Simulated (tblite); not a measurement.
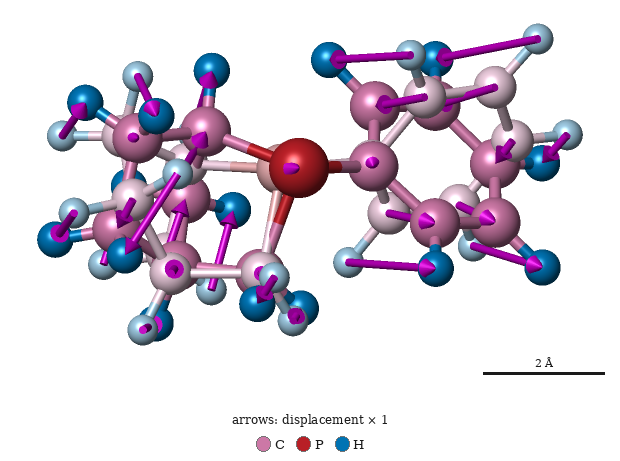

A relaxation of C12H15P. The starting structure is drawn faded, the final one solid; purple arrows show the displacements, at their true length. The two geometries are superimposed by the best rigid fit.

A ball-and-stick model, seen at a tilt.

Computed with GFN2-xTB geometry optimisation, gas phase (tblite 0.8.0). 

**Atoms of which element are displaced furthest, and by how much?**

Hydrogen: up to 2.82 Å, against 1.64 Å for carbon.

**What happened in the run?**

The largest move after the best rigid fit is that of an H atom, 2.82 Å. Largest moves by element: H 2.82 Å, C 1.64 Å, P 0.65 Å. Some distances before and after: C–P 2.723 → 3.179 Å, C–C 1.495 → 1.535 Å, C–P 1.802 → 1.835 Å, C–C 1.417 → 1.385 Å. Among the angles between lasting bonds that change: C–P–C 114.2° → 99.5°, C–P–C 113.2° → 101.6°, P–C–C 96.5° → 105.7°. Among other motions, torsion angles change about C–P by about 95°, C–C by about 25°, C–C by about 25°. The energy falls by 100.5 kJ/mol in 205 geometry steps. Cost: 2.7 s on 1 thread of Arm Neoverse V1 (shared host).
